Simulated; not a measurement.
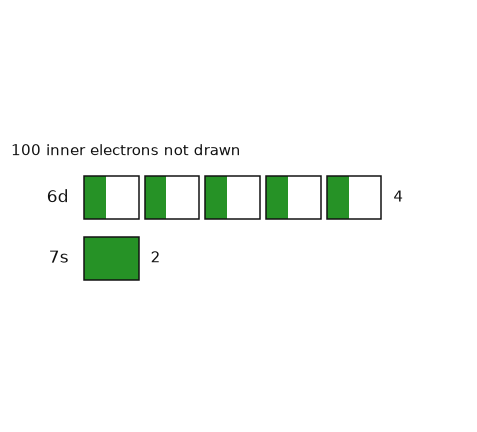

Fig. 1: The outer shells as the input fills them: a box for each of the 2l + 1 orbitals, shaded by the share of the shell that is filled, with the electron count at the right.

Run report: Sg, atomic calculation

Atomic seaborgium (Sg) in the configuration [Rn] 5f14 6d4 7s2. Computed at this level: non-relativistic Kohn-Sham, SCAN, spin-unpolarised, spherical densities, point nucleus (the in-house radial solver).

### Input file
```
Z 106
configuration [Rn] 5f14 6d4 7s2
relativity non-relativistic
functional scan,scan
spin unpolarised
nucleus point
```

Energies in input and log are in hartree, lengths in bohr.

The run was one of a batch that the task file lists, launched with:
```bash
python <driver script> task.json out
```

### Output
```
1s      1   2.0000       -4958.55017482
2s      1   2.0000        -886.04646772
2p      1   6.0000        -861.16919489
3s      1   2.0000        -234.47150518
3p      1   6.0000        -221.81653778
3d      1  10.0000        -198.20196161
4s      1   2.0000         -64.07673722
4p      1   6.0000         -57.90518773
4d      1  10.0000         -46.37319322
4f      1  14.0000         -30.28787470
5s      1   2.0000         -14.75744760
5p      1   6.0000         -12.13536962
5d      1  10.0000          -7.43598220
5f      1  14.0000          -1.66158962
6s      1   2.0000          -2.09984327
6p      1   6.0000          -1.33211075
6d      1   4.0000          -0.23583261
7s      1   2.0000          -0.16696839
Etot -35931.52035712541
Ekin 35925.27791312635
Encl -85237.58851779765
Eh 13932.3212526916
Exc -551.531005145719
err 9.38045914108024e-06
it 22
```

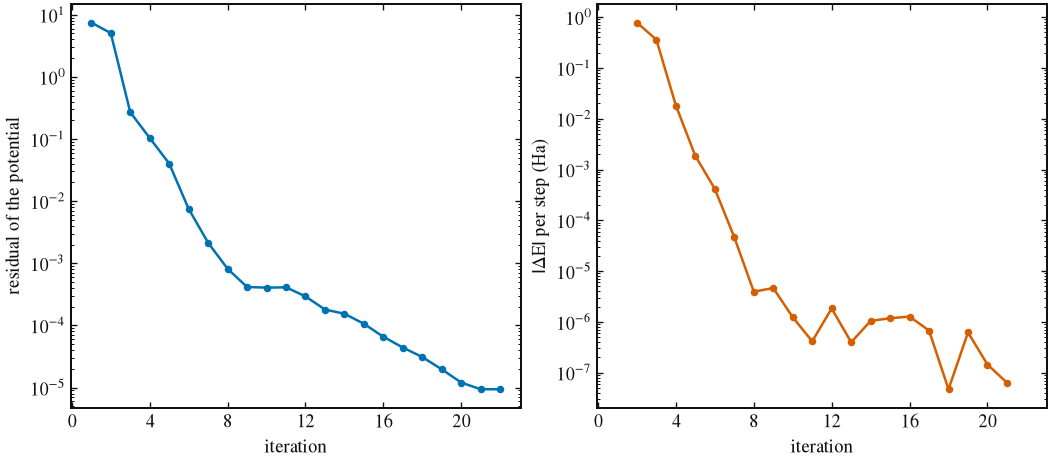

Fig. 2: Convergence: residual of the potential and change of the energy from step to step (the smallest changes aren't drawn) against the iteration. The residual falls almost steadily, with no more than small rises or pauses. It goes from 7.5 to 9.4×10⁻⁶ in 22 steps.

### Orbitals

| orbital | occupation | energy (eV) | ⟨r⟩ (bohr) | outer maximum (bohr) |
| --- | --- | --- | --- | --- |
| 1s | 2 | −134929.0 | 0.01425 | 0.00947 |
| 2s | 2 | −24110.6 | 0.05931 | 0.0510 |
| 2p | 6 | −23433.6 | 0.04994 | 0.0394 |
| 3s | 2 | −6380.3 | 0.1460 | 0.137 |
| 3p | 6 | −6035.9 | 0.1381 | 0.128 |
| 3d | 10 | −5393.4 | 0.1190 | 0.0990 |
| 4s | 2 | −1743.6 | 0.3036 | 0.292 |
| 4p | 6 | −1575.7 | 0.3011 | 0.288 |
| 4d | 10 | −1261.9 | 0.2934 | 0.274 |
| 4f | 14 | −824.175 | 0.2728 | 0.227 |
| 5s | 2 | −401.571 | 0.6041 | 0.580 |
| 5p | 6 | −330.220 | 0.6219 | 0.592 |
| 5d | 10 | −202.343 | 0.6667 | 0.617 |
| 6s | 2 | −57.140 | 1.335 | 1.21 |
| 5f | 14 | −45.214 | 0.8153 | 0.679 |
| 6p | 6 | −36.249 | 1.483 | 1.31 |
| 6d | 4 | −6.417 | 2.166 | 1.69 |
| 7s | 2 | −4.543 | 3.750 | 3.17 |

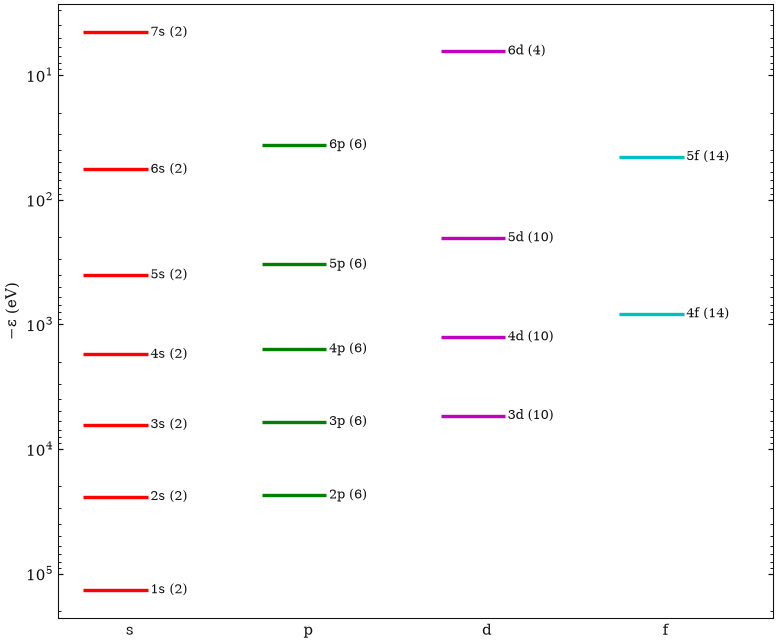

Fig. 3: All occupied levels, on a logarithmic scale of binding energy, are drawn by angular momentum (occupations in brackets). The highest occupied level is 7s at −4.54 eV. The highest 5 occupied levels, from the top down, are 7s (−4.54 eV), 6d (−6.42 eV), 6p (−36.2 eV), 5f (−45.2 eV), 6s (−57.1 eV). The open 6d shell lies under a filled one.

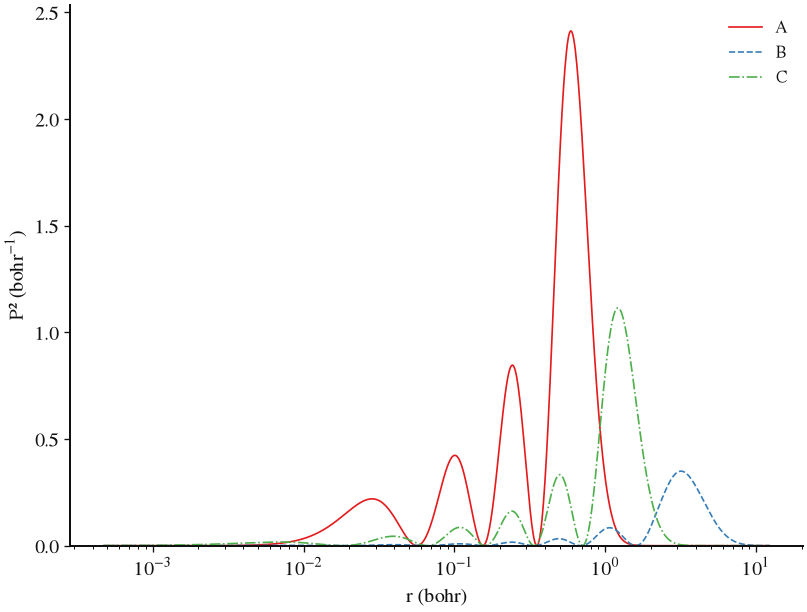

Fig. 4: The radial probability densities P² of 5p, 6s and 7s. A is 5p; B is 7s; C is 6s. 5p: outer maximum at 0.592 bohr, ⟨r⟩ = 0.622 bohr, 3 nodes, eigenvalue −330.2 eV; 6s: outer maximum at 1.21 bohr, ⟨r⟩ = 1.33 bohr, 5 nodes, eigenvalue −57.1 eV; 7s: outer maximum at 3.17 bohr, ⟨r⟩ = 3.75 bohr, 6 nodes, eigenvalue −4.54 eV.

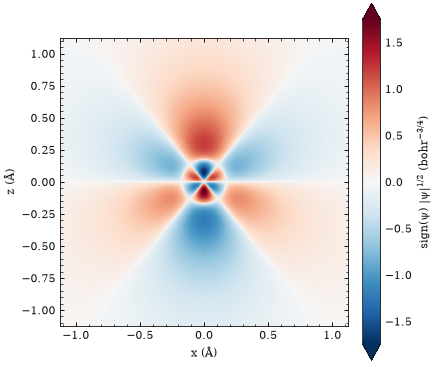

Fig. 5: One occupied orbital is shown. In the xz plane through the nucleus, the colour gives the signed square root of ψ. (1 bohr = 0.529 Å.) The radial function comes from the spherical calculation and is multiplied by a real spherical harmonic; the overall sign is chosen so that the largest lobe of P(r) is positive. It is 5f(z³). It has the nodal plane xy and two cones about z and 1 radial node, at r = 0.327 bohr. The outermost maximum of P² lies at 0.679 bohr, ⟨r⟩ = 0.815 bohr, 90 % of the charge lies within 1.25 bohr, and the eigenvalue is −45.2 eV, with 14 electrons in the shell.

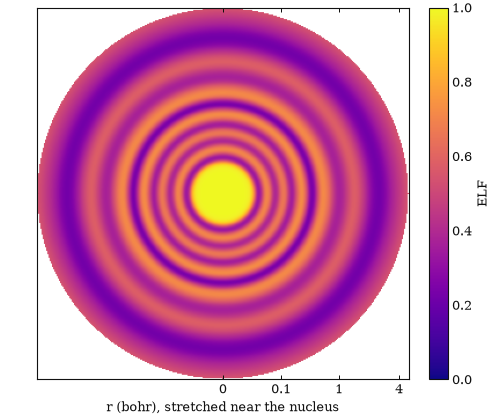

Fig. 6: The electron localisation function as a disc about the nucleus, with the radius drawn as r to the power 0.3. Rings of low ELF, its minima, lie near r = 0.021, 0.071, 0.18, 0.42, 1.0 and 2.7 bohr and part the shells. Its maxima away from the nucleus lie near 0.041 bohr (0.70), 0.12 bohr (0.66), 0.28 bohr (0.72), 0.63 bohr (0.71) and 1.5 bohr (0.58).

### Key numbers

- outcome: converged
- total energy: −35931.5204 hartree
- kinetic energy: 35925.2779 hartree
- electron–nucleus energy: −85237.5885 hartree
- Hartree energy: 13932.3213 hartree
- exchange–correlation energy: −551.531005 hartree
- radius at density 0.001 e/bohr³: 5.10 bohr
- SCF iterations: 22
- hardware: 1 CPU thread, shared host

### Notes

Relativity is left out, which matters for an atom this heavy.

Time and hardware: the run behind this needed 0.32 s of wall time on one thread (processor not recorded).
